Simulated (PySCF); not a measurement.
## Run report: BH2, geometry relaxation

- system: BH2, multiplicity 2, SMILES [BH2]
- method: B3LYP/def2-TZVP, UKS (PySCF 2.14.0)

The geometry comes from this level: PBE0-D4/def2-TZVP symmetrised. Figures and captions count atoms from 1; the log counts them from 0 in places.

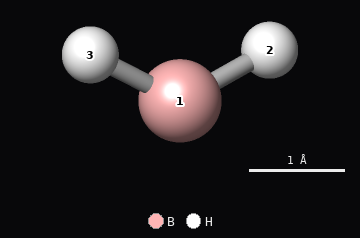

Figure 1. The starting structure (ball-and-stick view, seen at a tilt; atoms are numbered from 1 in the order of the input).

Input (run.py)
```python
from pyscf import gto, dft, symm
from pyscf.hessian import thermo
from pyscf.geomopt.geometric_solver import kernel as optimise

molecule = gto.Mole()
molecule.atom = [
    ('B', (0.062489, -0.039524, 0.030583)),
    ('H', (0.089489, 1.143056, 0.171704)),
    ('H', (-0.759731, -0.719124, -0.499737)),
]
molecule.spin = 1
molecule.verbose = 3
molecule.basis = 'def2-tzvp'
molecule.charge = 0
molecule.max_memory = 1860
molecule.build()

ks = dft.UKS(molecule, xc='b3lyp')
ks.conv_tol = 1e-10
ks.grids.level = 4
converged, mol_eq = optimise(ks, maxsteps=80)
print('converged:', converged)
print(mol_eq.tostring())

ks.reset(mol_eq)
molecule = mol_eq
ks.kernel()
energy = ks.e_tot
print(f'total energy: {energy:.8f} hartree')
hess = ks.Hessian().kernel()
modes = thermo.harmonic_analysis(molecule, hess)
thermo.dump_normal_mode(molecule, modes)
symm.geom.TOLERANCE = 1e-3  # for the symmetry number
th = thermo.thermo(ks, modes['freq_au'], 298.15, 101325)
thermo.dump_thermo(molecule, th)
```

Machine: 1 thread of Arm Neoverse V1, 24 GiB of memory available, shared host.

Run as:
```bash
OMP_NUM_THREADS=1 python run.py
```

Log
```
[file] SyntaxWarning: invalid escape sequence '\W'
  S = {(paw_set(r)[0], bool(re.search(r"spin_orbit\W+true|paw_fr", str((r.get("files") or {}).get("input") or "")) or re.search("(?i)spin.orbit\W+(value\W+)?(true|yes)|value\W+spin-orbit", json.dumps(r.get("inputs"), default=str)))) for r in records}

#|     Arguments passed to driver run_optimizer():      |#
customengine              <pyscf.geomopt.geometric_solver.PySCFEngine object>
maxiter                   80
----------------------------------------------------------
Custom engine selected.
Bonds will be generated from interatomic distances less than 1.20 times sum of covalent radii
9 internal coordinates being used (instead of 9 Cartesians)
Internal coordinate system (atoms numbered from 1):
Distance 1-2
Distance 1-3
Angle 2-1-3
Translation-X 1-3
Translation-Y 1-3
Translation-Z 1-3
Rotation-A 1-3
Rotation-B 1-3
Rotation-C 1-3
<class 'geometric.internal.Distance'> : 2
<class 'geometric.internal.Angle'> : 1
<class 'geometric.internal.TranslationX'> : 1
<class 'geometric.internal.TranslationY'> : 1
<class 'geometric.internal.TranslationZ'> : 1
<class 'geometric.internal.RotationA'> : 1
<class 'geometric.internal.RotationB'> : 1
<class 'geometric.internal.RotationC'> : 1
> ===== Optimization Info: ====
> Job type: Energy minimization
> Maximum number of optimization cycles: 80
> Initial / maximum trust radius (Angstrom): 0.100 / 0.300
> Convergence Criteria:
> Will converge when all 5 criteria are reached:
>  |Delta-E| < 1.00e-06
>  RMS-Grad  < 3.00e-04
>  Max-Grad  < 4.50e-04
>  RMS-Disp  < 1.20e-03
>  Max-Disp  < 1.80e-03
> === End Optimization Info ===

Geometry optimization cycle 1
Cartesian coordinates (Angstrom)
 Atom        New coordinates             dX        dY        dZ
   B   0.062489  -0.039524   0.030583    0.000000  0.000000  0.000000
   H   0.089489   1.143056   0.171704    0.000000  0.000000  0.000000
   H  -0.759731  -0.719124  -0.499737    0.000000  0.000000  0.000000

WARN: Mole.unit (angstrom) is changed to Bohr

WARN: HOMO -0.154367640483629 >= LUMO -0.154367640483631

converged SCF energy = -25.9460737460216  <S^2> = 0.75146287  2S+1 = 2.0014623
--------------- UKS_Scanner gradients ---------------
         x                y                z
0 B     0.0013611951    -0.0008606234     0.0006661182
1 H     0.0000238624     0.0019749199     0.0002238670
2 H    -0.0013850419    -0.0011143344    -0.0008901415
----------------------------------------------
cycle 1: E = -25.946073746  dE = -25.9461  norm(grad) = 0.00330767
Step    0 : Gradient = 1.910e-03/1.988e-03 (rms/max) Energy = -25.9460737460
Hessian Eigenvalues: 5.00000e-02 5.00000e-02 5.00000e-02 ... 1.60000e-01 2.53131e-01 2.53132e-01

Geometry optimization cycle 2
Cartesian coordinates (Angstrom)
 Atom        New coordinates             dX        dY        dZ
   B   0.061469  -0.038879   0.030086   -0.001020  0.000645 -0.000497
   H   0.088552   1.139561   0.170810   -0.000937 -0.003495 -0.000894
   H  -0.757775  -0.716273  -0.498341    0.001956  0.002851  0.001396
converged SCF energy = -25.946089955205  <S^2> = 0.75146225  2S+1 = 2.0014617
--------------- UKS_Scanner gradients ---------------
         x                y                z
0 B     0.0001819565    -0.0001150707     0.0000889406
1 H    -0.0000849311     0.0000708050    -0.0000397320
2 H    -0.0000970105     0.0000442244    -0.0000493655
----------------------------------------------
cycle 2: E = -25.9460899552  dE = -1.62092e-05  norm(grad) = 0.000286127
Step    1 : Displace = 3.136e-03/3.728e-03 (rms/max) Trust = 1.000e-01 (=) Grad = 1.652e-04/2.329e-04 (rms/max) E (change) = -25.9460899552 (-1.621e-05) Quality = 1.038
Hessian Eigenvalues: 5.00000e-02 5.00000e-02 5.00000e-02 ... 1.56362e-01 2.50105e-01 2.53131e-01

Geometry optimization cycle 3
Cartesian coordinates (Angstrom)
 Atom        New coordinates             dX        dY        dZ
   B   0.061027  -0.038599   0.029871   -0.000442  0.000280 -0.000214
   H   0.088853   1.139595   0.170982    0.000301  0.000034  0.000172
   H  -0.757634  -0.716586  -0.498293    0.000141 -0.000313  0.000048
converged SCF energy = -25.9460902151292  <S^2> = 0.7514642  2S+1 = 2.0014637
--------------- UKS_Scanner gradients ---------------
         x                y                z
0 B     0.0000680474    -0.0000430317     0.0000331923
1 H    -0.0000435397     0.0000006634    -0.0000241622
2 H    -0.0000244924     0.0000423259    -0.0000091863
----------------------------------------------
cycle 3: E = -25.9460902151  dE = -2.59924e-07  norm(grad) = 0.00011198
```

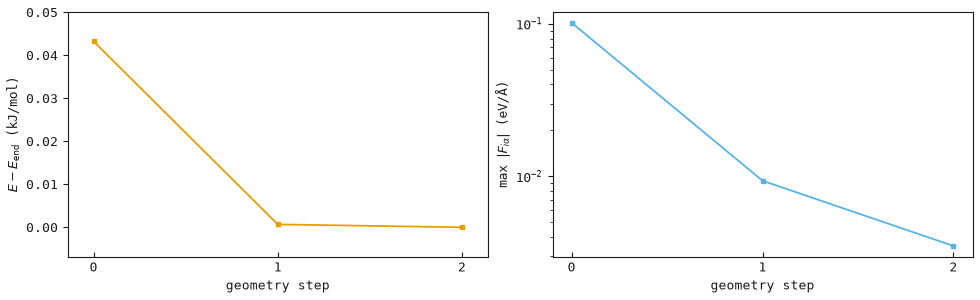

Figure 2. Progress of the relaxation, step by step (steps are counted from 0). The atoms keep their places after the best rigid fit (all moves are under 0.005 Å). Among the contacts that change: B1–H2 1.191 → 1.187 Å. Over 2 geometry steps the energy falls by 0.04 kJ/mol. The largest force component goes from 0.1 to 0.0035 eV/Å. (Atoms are counted from 1 in the order of the input.)

```
Step    2 : Displace = 4.324e-04/5.658e-04 (rms/max) Trust = 1.414e-01 (+) Grad = 6.465e-05/8.709e-05 (rms/max) E (change) = -25.9460902151 (-2.599e-07) Quality = 1.436
Hessian Eigenvalues: 5.00000e-02 5.00000e-02 5.00000e-02 ... 1.56362e-01 2.50105e-01 2.53131e-01
Converged! =D

converged: True
B           0.06102683       -0.03859906        0.02987116
H           0.08885298        1.13959529        0.17098201
H          -0.75763381       -0.71658566       -0.49829300

WARN: HOMO -0.154463274706222 >= LUMO -0.154463274706226

converged SCF energy = -25.9460902151299  <S^2> = 0.75146422  2S+1 = 2.0014637
total energy: -25.94609022 hartree
Mode                                 0                   1                   2
Irrep
Freq [cm^-1]                      986.9984           2589.6624           2757.7543
Reduced mass [au]                   1.1425              1.0337              1.1455
Force const [Dyne/A]                0.6557              4.0843              5.1328
Char temp [K]                    1420.0710           3725.9476           3967.7944
Normal mode                   x     y     z       x     y     z       x     y     z
       0   B                 0.09 -0.05  0.04    0.04 -0.02  0.02    0.04  0.10  0.03
       1   H                -0.57  0.04 -0.32    0.04  0.69  0.10   -0.02 -0.65 -0.08
       2   H                -0.34  0.54 -0.13   -0.46 -0.42 -0.30   -0.45 -0.37 -0.29
temperature 298.1500 [K]
pressure 101325.00 [Pa]
Rotational constants [GHz] 1160.22737 217.51908 183.17709
Symmetry number 2
Zero-point energy (ZPE) 0.01443 [Eh]   37888.216 [J/mol]
                           tot       elec      trans        rot        vib
Entropy [J/mol/K]       193.771      5.763    140.567     47.028      0.413
Cv [J/mol/K]             26.589      0.000     12.472     12.472      1.646
Cp [J/mol/K]             34.904      0.000     20.786     12.472      1.646
Internal energy [J/mol]                      3718.434   3718.434  37990.094
Internal energy [Eh]   -25.92879  -25.94609
Enthalpy [J/mol]                             6197.391   3718.434  37990.094
Enthalpy [Eh]          -25.92784
Gibbs free energy [J/mol]                  -35712.666 -10302.851  37866.941
Gibbs free energy [Eh] -25.94985
```

Trajectory as extended XYZ (Å, eV, eV/Å), 3 frames, from step=0 to step=2
```
3
Properties=species:S:1:pos:R:3:forces:R:3 step=0 energy=-706.02863
B     0.0625   -0.0395    0.0306   -0.0700   0.0443  -0.0343
H     0.0895    1.1431    0.1717   -0.0012  -0.1016  -0.0115
H    -0.7597   -0.7191   -0.4997    0.0712   0.0573   0.0458
3
Properties=species:S:1:pos:R:3:forces:R:3 step=1 energy=-706.02908
B     0.0615   -0.0389    0.0301   -0.0094   0.0059  -0.0046
H     0.0886    1.1396    0.1708    0.0044  -0.0036   0.0020
H    -0.7578   -0.7163   -0.4983    0.0050  -0.0023   0.0025
3
Properties=species:S:1:pos:R:3:forces:R:3 step=2 energy=-706.02908
B     0.0610   -0.0386    0.0299   -0.0035   0.0022  -0.0017
H     0.0889    1.1396    0.1710    0.0022   0.0000   0.0012
H    -0.7576   -0.7166   -0.4983    0.0013  -0.0022   0.0005
```

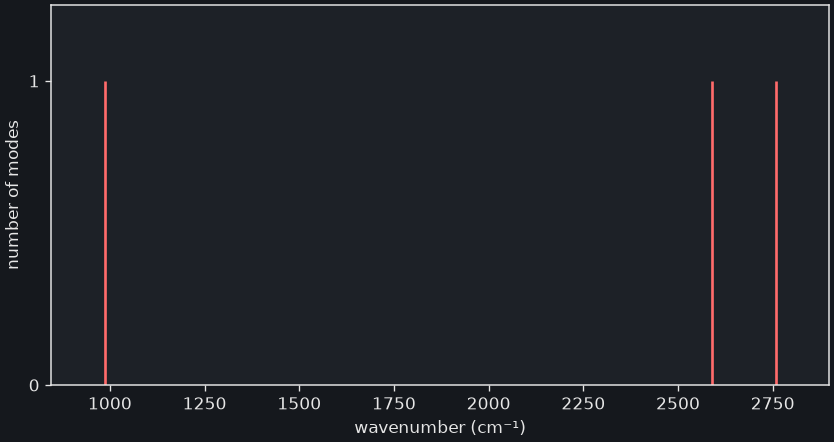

Figure 3. Harmonic vibrational wavenumbers from the force constants; neighbouring modes closer than 8 cm⁻¹ are counted in one stick. 3 modes from 987 to 2758 cm⁻¹, none imaginary.

Summary

| quantity | value |
| --- | --- |
| outcome | converged |
| total energy | −25.946090 hartree |
| basis functions | 43 |
| ⟨S²⟩ | 0.751 |
| zero-point energy | 0.014431 hartree |
| dipole moment | 0.49 D |
| wavenumbers, lowest and highest | 987 and 2758 cm⁻¹ |
| wall time | 27 s |
| peak memory | 0.72 GiB |
